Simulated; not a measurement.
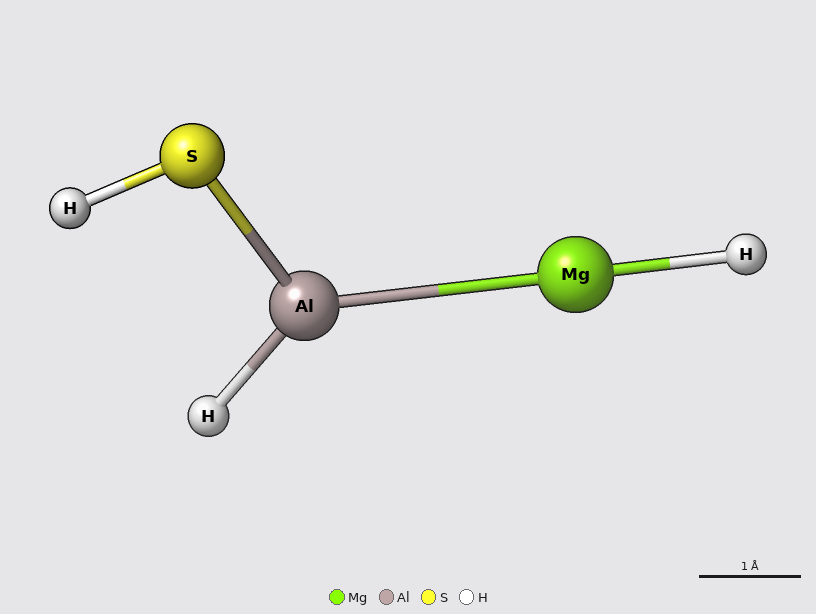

Ball-and-stick drawing of a structure.

The computed structure is the end point of a PBE0-D4/def2-TZVP optimisation. No frequency run is at hand to confirm it as a minimum.

> Count the atoms of each element.

AlH₃MgS, 6 atoms: 1 aluminium, 3 hydrogen, 1 magnesium and 1 sulfur.

> How many bonds of each kind are drawn?

1 Al–Mg, 1 Al–S, 1 Mg–H, 1 Al–H, 1 S–H. Sticks follow a distance rule.

The parts below concern this one geometry. Atoms keep their numbers from picture to picture.

### Geometry

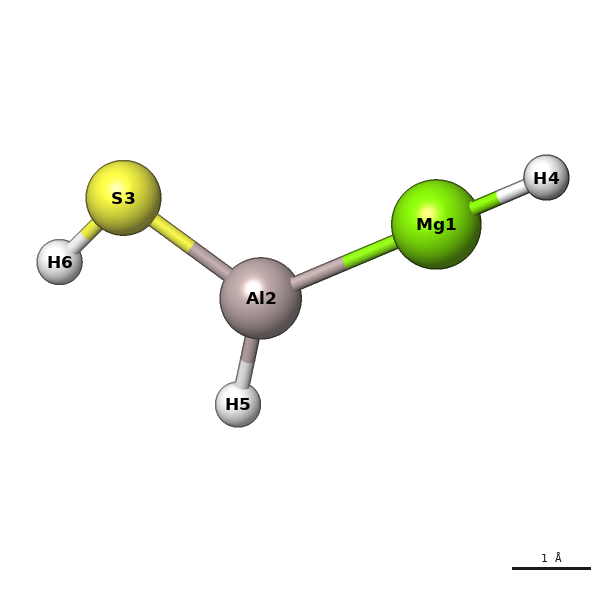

Atoms carry their numbers in the input. No frequency run is at hand to confirm it as a minimum.

What are the angles Al2–Mg1–H4, Mg1–Al2–S3, Mg1–Al2–H5, S3–Al2–H5, Al2–S3–H6?

```csv
angle,degrees
Al2–Mg1–H4,179.8
Mg1–Al2–S3,116.4
Mg1–Al2–H5,131.1
S3–Al2–H5,112.5
Al2–S3–H6,96.2
```

### Electronic properties

No frequency run is at hand to confirm it as a minimum. Level of theory: RKS PBE0-D4/def2-TZVPP.

What does the calculation give?

- HOMO energy (Kohn–Sham orbital): −6.47 eV
- LUMO energy (Kohn–Sham orbital): −2.08 eV
- HOMO–LUMO gap: 4.39 eV

### Dipole moment

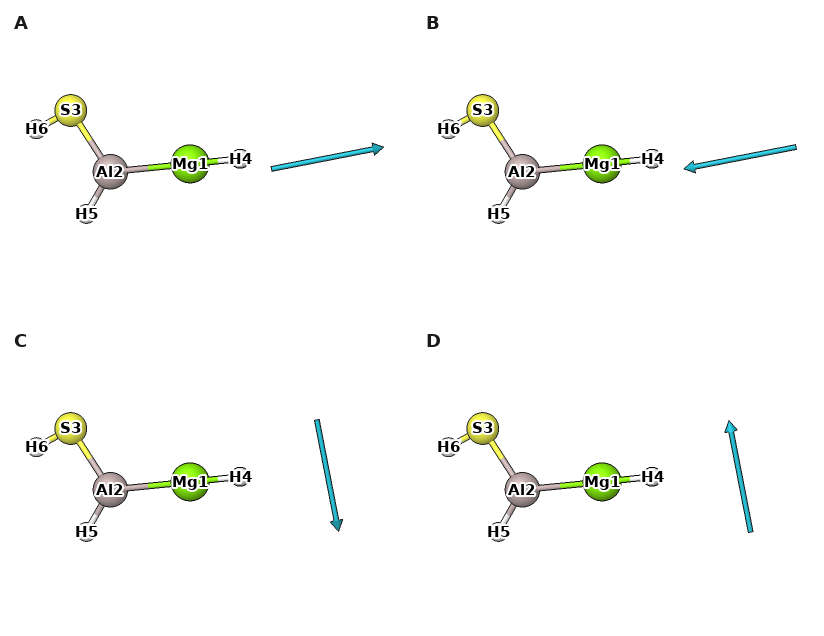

The same molecule four times, each with an arrow. No frequency run is at hand to confirm it as a minimum. Properties computed with RKS PBE0-D4/def2-TZVP.

> Which arrow points along the dipole moment, from the negative to the positive end?

C. The dipole moment is 1.09 D; it points from the side of S3 to the side of H5 (the outermost atoms at the two ends).

### Charges

The questions are on Mulliken charges. No frequency run is at hand to confirm it as a minimum. Properties computed with RKS PBE0-D4/def2-TZVP.

> Which atom carries the highest charge (most positive or least negative)?

Al2 (0.24 e).

> And the lowest?

S3 (−0.36 e).

List the Mulliken charges.

```tsv
atom	value (e)
Mg1	0.22
Al2	0.24
S3	−0.36
H4	−0.16
H5	−0.11
H6	0.17
```

Mulliken values depend strongly on the basis set and can even reverse the polarity of a bond.

Wall-clock times with 6 atoms in the input: PBE0-D4/def2-TZVPP, 2 s; PBE0-D4/def2-TZVP, 13 s. They ran on 2 threads of Arm Neoverse V1. Launch command: `dft run in.yaml --threads 2 --pin off --events-out ev --progress --plain --max-ram 4352MiB`. Each time covers all that its run computed. The hosts were shared with other jobs. The program was a development build.
